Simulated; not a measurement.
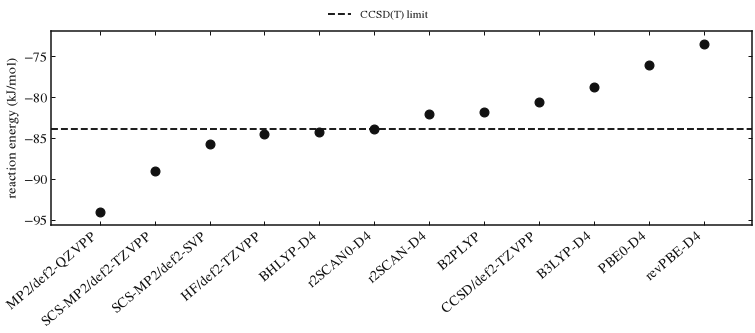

Electronic reaction energy of Si₂NH₆F (N[SiH2][SiH2]F) + SiH₄SO (O[SiH2]S) → Si₂H₅SOF (O[SiH2]S[SiH2]F) + SiNH₅ (N[SiH3]) (SMILES in brackets) at several levels (functionals in def2-TZVPP unless a basis is named), isolated molecules at PBE0-D4 triple-zeta geometries, minima by their frequencies, no zero-point or thermal terms. The line is frozen-core CCSD(T) at the basis limit (MP2 extrapolated from triple and quadruple zeta, plus CCSD(T) less MP2 in a smaller set). B2PLYP holds a correlation term that converges slowly with the basis, so part of the distance to the limit is basis error. No dispersion term is added to B2PLYP. The distance of MP2/def2-QZVPP, SCS-MP2/def2-TZVPP, SCS-MP2/def2-SVP and CCSD/def2-TZVPP to the limit includes basis error.

**What range do the values span, the line included?**

From −94.0 kJ/mol (MP2/def2-QZVPP) to −73.5 kJ/mol (revPBE-D4).

**Which level comes closest to the line (CCSD(T) limit), and which misses most?**

Closest r2SCAN0-D4 (−83.9 kJ/mol), against −83.8 kJ/mol; farthest revPBE-D4 (−73.5 kJ/mol).

Known limits of this run: one conformer of each flexible molecule.
